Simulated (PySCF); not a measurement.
**CH6AlNO (SMILES [CH3][Al]([NH2])[OH]): levels of theory compared**

Wanted: a comparison of 5 runs (HF/STO-3G, CAM-B3LYP/6-31G*, BLYP/def2-TZVP, CCSD(T)/6-31+G*, CCSD(T)/def2-SVPD) of CH6AlNO. 

The calculation is run with PySCF 2.14.0.

## Step 1: The system as given

The species is CH6AlNO (10 atoms), meant as a singlet with charge 0. SMILES: `[CH3][Al]([NH2])[OH]`. Geometry: relaxed at PBE0-D4/def2-TZVP. This is one conformer, not always the lowest.

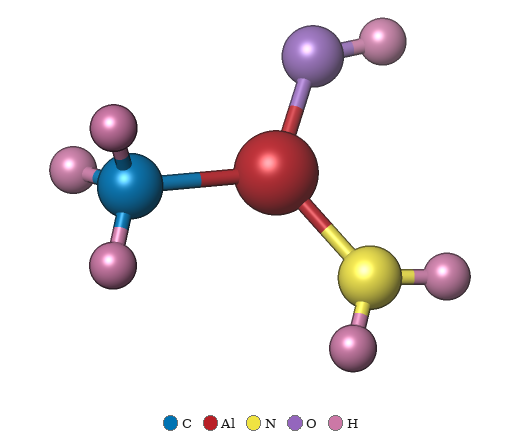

Viewed from a chosen angle; carbon blue, aluminium red, nitrogen yellow, oxygen purple, hydrogen pink.

## Step 2: Energy and forces at HF/STO-3G (run 1)

geometry.xyz

```xyz
10
CH6AlNO
C     -1.256300     1.059400    -0.079900
Al     0.360100    -0.011800    -0.153900
N      0.497500    -1.553400     0.706800
O      1.665800     0.571500    -1.074400
H     -1.627800     1.276900    -1.085300
H     -1.064700     2.023600     0.399900
H     -2.058000     0.565600     0.474700
H     -0.239800    -1.950800     1.265800
H      1.301300    -2.159000     0.719500
H      2.504900     0.126700    -1.170100
```

calc.py

```python
from pyscf import gto, scf

mol = gto.M(
    atom='geometry.xyz',
    basis='sto-3g',
    verbose=4,
    max_memory=1860,
    spin=0,
)

mf = scf.RHF(mol)
mf.conv_tol = 1e-10
mf.kernel()
if not mf.converged:
    mf = mf.newton().run(mf.mo_coeff, mf.mo_occ)

e_final = mf.e_tot
print('E(%s) = %.9f' % ('HF', e_final))
grad = mf.nuc_grad_method().kernel()
mf.analyze()
```

On the command line:

```bash
OMP_NUM_THREADS=1 python calc.py
```

What it wrote:

```text
PySCF version 2.14.0

[... 62 lines left out ...]
converged SCF energy = -407.577204579108
[... 16 lines left out ...]
Two-electron Energy =                  316.409774484004799
[... 5 lines left out ...]
MO #2   energy= -20.1067731516221  occ= 2
[... 3 lines left out ...]
MO #6   energy= -2.95680435927848  occ= 2
[... 3 lines left out ...]
MO #10  energy= -1.00422274470789  occ= 2
[... 3 lines left out ...]
MO #14  energy= -0.490602970769262 occ= 2
[... 3 lines left out ...]
MO #18  energy= -0.333272305318177 occ= 2
[... 3 lines left out ...]
MO #22  energy= 0.433926288474049  occ= 0
[... 3 lines left out ...]
MO #26  energy= 0.747022051656514  occ= 0
[... 3 lines left out ...]
MO #30  energy= 0.906292605891526  occ= 0
[... 4 lines left out ...]
pop of  0 C 2px           1.14538
pop of  0 C 2py           1.07731
pop of  0 C 2pz           1.01440
pop of  1 Al 1s           2.00000
pop of  1 Al 2s           1.99991
pop of  1 Al 3s           0.85011
pop of  1 Al 2px          1.99873
pop of  1 Al 2py          1.99869
pop of  1 Al 2pz          1.99890
pop of  1 Al 3px          0.50607
pop of  1 Al 3py          0.45491
pop of  1 Al 3pz          0.31442
pop of  2 N 1s            1.99986
pop of  2 N 2s            1.31291
pop of  2 N 2px           1.15958
pop of  2 N 2py           1.37023
pop of  2 N 2pz           1.63667
pop of  3 O 1s            1.99990
pop of  3 O 2s            1.66252
pop of  3 O 2px           1.23845
pop of  3 O 2py           1.71512
pop of  3 O 2pz           1.79582
pop of  4 H 1s            0.98386
pop of  5 H 1s            0.98435
pop of  6 H 1s            0.98613
pop of  7 H 1s            0.91433
pop of  8 H 1s            0.91595
pop of  9 H 1s            0.89906
 ** Mulliken atomic charges  **
charge of    0C =     -0.30353
charge of    1Al =      0.87825
charge of    2N =     -0.47925
charge of    3O =     -0.41180
charge of    4H =      0.01614
charge of    5H =      0.01565
charge of    6H =      0.01387
charge of    7H =      0.08567
charge of    8H =      0.08405
charge of    9H =      0.10094
Dipole moment(X, Y, Z, Debye):  0.39513, -1.30951,  0.61125
```

It took 1.3 s on 1 thread of Arm Neoverse V2, shared host; peak memory 0.12 GiB.

## Step 3: Energy and gradient at CAM-B3LYP/6-31G(d) (spherical functions) (run 2)

input.py

```python
import pyscf.grad
from pyscf import gto, dft

molecule = gto.Mole()
molecule.atom = [
    ('C', (-1.256300, 1.059400, -0.079900)),
    ('Al', (0.360100, -0.011800, -0.153900)),
    ('N', (0.497500, -1.553400, 0.706800)),
    ('O', (1.665800, 0.571500, -1.074400)),
    ('H', (-1.627800, 1.276900, -1.085300)),
    ('H', (-1.064700, 2.023600, 0.399900)),
    ('H', (-2.058000, 0.565600, 0.474700)),
    ('H', (-0.239800, -1.950800, 1.265800)),
    ('H', (1.301300, -2.159000, 0.719500)),
    ('H', (2.504900, 0.126700, -1.170100)),
]
molecule.verbose = 4
molecule.max_memory = 1860
molecule.charge = 0
molecule.basis = '6-31g*'
molecule.build()

calc0 = dft.RKS(molecule, xc='cam-b3lyp')
calc0.conv_tol = 1e-10
calc0.grids.level = 5
calc0.kernel()
if not calc0.converged:
    calc0 = calc0.newton().run(calc0.mo_coeff, calc0.mo_occ)

e_tot = calc0.e_tot
print(f'total energy: {e_tot:.8f} hartree')
grad = calc0.Gradients().kernel()
calc0.analyze()
```

On the command line:

```bash
OMP_NUM_THREADS=1 python input.py
```

What it wrote:

```text
PySCF version 2.14.0

[... 95 lines left out ...]
Total Energy =                        -414.116447570920400
[... 8 lines left out ...]
MO #2   energy= -19.1785509341624  occ= 2
[... 6 lines left out ...]
MO #9   energy= -1.03019433964902  occ= 2
[... 6 lines left out ...]
MO #16  energy= -0.443338708424016 occ= 2
[... 6 lines left out ...]
MO #23  energy= 0.106814675217302  occ= 0
[... 6 lines left out ...]
MO #30  energy= 0.267555247451826  occ= 0
[... 6 lines left out ...]
MO #37  energy= 0.624271436381726  occ= 0
[... 6 lines left out ...]
MO #44  energy= 0.944596322112619  occ= 0
[... 6 lines left out ...]
MO #51  energy= 1.07607052037335   occ= 0
[... 6 lines left out ...]
MO #58  energy= 1.76956148310293   occ= 0
[... 6 lines left out ...]
MO #65  energy= 2.21349159562056   occ= 0
[... 6 lines left out ...]
MO #72  energy= 2.64985998275818   occ= 0
[... 46 lines left out ...]
pop of  2 N 3dxz          0.00112
pop of  2 N 3dx2-y2       0.00042
pop of  3 O 1s            1.99995
pop of  3 O 2s            1.61184
pop of  3 O 3s            0.00232
pop of  3 O 2px           1.48809
pop of  3 O 2py           1.78581
pop of  3 O 2pz           1.83047
pop of  3 O 3px           0.00251
pop of  3 O 3py           0.00318
pop of  3 O 3pz           0.00380
pop of  3 O 3dxy          0.00336
pop of  3 O 3dyz          0.00157
pop of  3 O 3dz^2         0.00176
pop of  3 O 3dxz          0.00100
pop of  3 O 3dx2-y2       0.00131
pop of  4 H 1s            0.87601
pop of  4 H 2s            0.00568
pop of  5 H 1s            0.87658
pop of  5 H 2s            0.00565
pop of  6 H 1s            0.88342
pop of  6 H 2s            0.00541
pop of  7 H 1s            0.77239
pop of  7 H 2s            0.01001
pop of  8 H 1s            0.77761
pop of  8 H 2s            0.01003
pop of  9 H 1s            0.66554
pop of  9 H 2s            0.01189
 ** Mulliken atomic charges  **
charge of    0C =     -0.61414
charge of    1Al =      0.97063
charge of    2N =     -0.71931
charge of    3O =     -0.73696
charge of    4H =      0.11831
charge of    5H =      0.11777
charge of    6H =      0.11117
charge of    7H =      0.21759
charge of    8H =      0.21236
charge of    9H =      0.32257
Dipole moment(X, Y, Z, Debye):  0.48432, -1.82216,  0.88991
```

Wall time 35 s (1 thread of Arm Neoverse V2, shared host); peak memory 0.71 GiB.

## Step 4: Energy and gradient at BLYP/def2-TZVP (run 3)

calc.py

```python
# [CH3][Al]([NH2])[OH]
import pyscf.grad
from pyscf import gto, dft

mol = gto.Mole()
mol.atom = [
    ('C', (-1.256300, 1.059400, -0.079900)),
    ('Al', (0.360100, -0.011800, -0.153900)),
    ('N', (0.497500, -1.553400, 0.706800)),
    ('O', (1.665800, 0.571500, -1.074400)),
    ('H', (-1.627800, 1.276900, -1.085300)),
    ('H', (-1.064700, 2.023600, 0.399900)),
    ('H', (-2.058000, 0.565600, 0.474700)),
    ('H', (-0.239800, -1.950800, 1.265800)),
    ('H', (1.301300, -2.159000, 0.719500)),
    ('H', (2.504900, 0.126700, -1.170100)),
]
mol.max_memory = 1860
mol.charge = 0
mol.verbose = 4
mol.basis = 'def2-tzvp'
mol.build()

mf = dft.RKS(mol, xc='blyp')
mf.grids.level = 5
mf.conv_tol = 1e-10
mf.kernel()
if not mf.converged:
    mf = mf.newton().run(mf.mo_coeff, mf.mo_occ)

energy = mf.e_tot
print('Final energy', energy)
grad = mf.Gradients().kernel()
dip = mf.dip_moment()
pop, q = mf.mulliken_pop()
```

On the command line:

```bash
OMP_NUM_THREADS=1 python calc.py
```

What it wrote:

```text
PySCF version 2.14.0

[... 84 lines left out ...]
converged SCF energy = -414.259950601933
Final energy -414.25995060193327
[... 12 lines left out ...]
Dipole moment(X, Y, Z, Debye):  0.39492, -1.62384,  0.80552
[... 138 lines left out ...]
pop of  5 H 2s            0.47281
pop of  5 H 3s            0.10846
pop of  5 H 2px           0.00689
pop of  5 H 2py           0.01073
pop of  5 H 2pz           0.00604
pop of  6 H 1s            0.27937
pop of  6 H 2s            0.47676
pop of  6 H 3s            0.11038
pop of  6 H 2px           0.01008
pop of  6 H 2py           0.00691
pop of  6 H 2pz           0.00642
pop of  7 H 1s            0.27926
pop of  7 H 2s            0.40475
pop of  7 H 3s            0.07036
pop of  7 H 2px           0.01340
pop of  7 H 2py           0.01231
pop of  7 H 2pz           0.01543
pop of  8 H 1s            0.27968
pop of  8 H 2s            0.40721
pop of  8 H 3s            0.07342
pop of  8 H 2px           0.01462
pop of  8 H 2py           0.01478
pop of  8 H 2pz           0.01191
pop of  9 H 1s            0.26690
pop of  9 H 2s            0.34120
pop of  9 H 3s            0.05389
pop of  9 H 2px           0.02083
pop of  9 H 2py           0.01614
pop of  9 H 2pz           0.01695
 ** Mulliken atomic charges  **
charge of    0C =     -0.52620
charge of    1Al =      0.58499
charge of    2N =     -0.57385
charge of    3O =     -0.51754
charge of    4H =      0.11864
charge of    5H =      0.11692
charge of    6H =      0.11008
charge of    7H =      0.20450
charge of    8H =      0.19838
charge of    9H =      0.28408
```

Wall time 86 s (1 thread of Arm Neoverse V2, shared host); peak memory 2.1 GiB.

Run 4 isn't shown in full; the table further down has it.

## Step 5: The energy at CCSD(T)/def2-SVPD (run 5)

calc.py

```python
from pyscf import gto, cc

mol = gto.Mole()
mol.atom = '''
C     -2.374063     2.001976    -0.150989
Al     0.680490    -0.022299    -0.290829
N      0.940139    -2.935501     1.335658
O      3.147906     1.079978    -2.030322
H     -3.076096     2.412991    -2.050920
H     -2.011991     3.824050     0.755701
H     -3.889056     1.068829     0.897053
H     -0.453156    -3.686478     2.392015
H      2.459101    -4.079919     1.359658
H      4.733575     0.239428    -2.211169
'''
mol.verbose = 4
mol.unit = 'bohr'
mol.max_memory = 1860
mol.basis = 'def2-svpd'
mol.spin = 0
mol.build()

mf = mol.RHF()
mf.conv_tol = 1e-10
mf.kernel()
if not mf.converged:
    mf = mf.newton().run(mf.mo_coeff, mf.mo_occ)

mycc = cc.CCSD(mf, frozen=8)
mycc.kernel()
e_t = mycc.ccsd_t()
etot = mycc.e_tot + e_t
print('E(%s) = %.9f' % ('CCSD(T)', etot))
mf.analyze()
```

On the command line:

```bash
OMP_NUM_THREADS=1 python calc.py
```

What it wrote:

```text
PySCF version 2.14.0

[... 66 lines left out ...]
converged SCF energy = -412.509017676352
[... 42 lines left out ...]
MO #5   energy= -4.86467922671758  occ= 2
[... 12 lines left out ...]
MO #18  energy= -0.491498781343912 occ= 2
[... 12 lines left out ...]
MO #31  energy= 0.218906770837436  occ= 0
[... 12 lines left out ...]
MO #44  energy= 0.386466727136018  occ= 0
[... 12 lines left out ...]
MO #57  energy= 0.50925232598242   occ= 0
[... 12 lines left out ...]
MO #70  energy= 0.702870080947477  occ= 0
[... 12 lines left out ...]
MO #83  energy= 1.11177814565566   occ= 0
[... 12 lines left out ...]
MO #96  energy= 1.52564707651048   occ= 0
[... 12 lines left out ...]
MO #109 energy= 2.18474579403294   occ= 0
[... 12 lines left out ...]
MO #122 energy= 2.86235433784086   occ= 0
[... 12 lines left out ...]
MO #135 energy= 4.31029802856784   occ= 0
[... 109 lines left out ...]
pop of  6 H 2pz           0.00040
pop of  6 H 3px           0.00019
pop of  6 H 3py           0.00030
pop of  6 H 3pz           0.00020
pop of  7 H 1s            0.76866
pop of  7 H 2s            0.00664
pop of  7 H 2px           0.00192
pop of  7 H 2py           0.00203
pop of  7 H 2pz           0.00489
pop of  7 H 3px           0.00092
pop of  7 H 3py           0.00109
pop of  7 H 3pz           0.00219
pop of  8 H 1s            0.77313
pop of  8 H 2s            0.00692
pop of  8 H 2px           0.00211
pop of  8 H 2py           0.00239
pop of  8 H 2pz           0.00438
pop of  8 H 3px           0.00089
pop of  8 H 3py           0.00092
pop of  8 H 3pz           0.00230
pop of  9 H 1s            0.64527
pop of  9 H 2s            0.01191
pop of  9 H 2px           0.00280
pop of  9 H 2py           0.00292
pop of  9 H 2pz           0.00333
pop of  9 H 3px           0.00015
pop of  9 H 3py           0.00072
pop of  9 H 3pz           0.00036
 ** Mulliken atomic charges  **
charge of    0C =     -0.59489
charge of    1Al =      1.15774
charge of    2N =     -0.75978
charge of    3O =     -0.84216
charge of    4H =      0.09842
charge of    5H =      0.09809
charge of    6H =      0.09142
charge of    7H =      0.21165
charge of    8H =      0.20695
charge of    9H =      0.33254
Dipole moment(X, Y, Z, Debye):  0.33366, -1.69449,  0.87277
```

Run time: 3.2 min. Hardware: 1 thread of Arm Neoverse V2, shared host; peak memory 2.2 GiB.

## Step 6: The series

| run | level | integration grid | task | energy (Eh) | dipole moment (D) of the reference | HOMO energy (eV) | LUMO energy (eV) | wall time |
| --- | --- | --- | --- | --- | --- | --- | --- | --- |
| 1 | HF/STO-3G | – | gradient | -407.577205 | 1.50 | -7.66 | 10.54 | 1.3 s |
| 2 | CAM-B3LYP/6-31G* (spherical functions) | 5 | gradient | -414.116448 | 2.08 | -8.34 | 1.49 | 35 s |
| 3 | BLYP/def2-TZVP | 5 | gradient | -414.259951 | 1.86 | -5.71 | -0.66 | 86 s |
| 4 | CCSD(T)/6-31+G* (spherical functions) | – | energy | -413.260581 | 2.13 | -10.80 | 1.24 | 29 s |
| 5 | CCSD(T)/def2-SVPD | – | energy | -413.166526 | 1.94 | -10.88 | 1.34 | 3.2 min |

## Step 7: Summary of results

| quantity | value |
| --- | --- |
| run 5: total energy | -413.16653 Eh |
| run 5: dipole moment (Hartree–Fock density) | 1.94 D |
| run 5: HOMO energy (Hartree–Fock orbitals) | -10.88 eV |
| run 5: LUMO energy (Hartree–Fock orbitals) | 1.34 eV |
| run 5: HOMO–LUMO gap (Hartree–Fock orbitals) | 12.22 eV |
| run 5: correlation energy (8 core orbitals frozen) | -657.5 mEh |
| run 5: (T) correction | -18.68 mEh |
| run 5: T1 diagnostic | 0.013 |

**Reading.** Over runs 1, 2, 3 the dipole moment (its size) runs from 1.50 D (HF/STO-3G) to 2.08 D (CAM-B3LYP/6-31G*). The two ends differ in method and basis. Over runs 1, 2, 3 the HOMO–LUMO gap runs from 5.05 eV (BLYP/def2-TZVP) to 18.20 eV (HF/STO-3G). Totals of different functionals can't be ranked against each other. In run 1 the basis is minimal, so the values are rough. All runs together took 5.7 min, the longest 3.2 min.
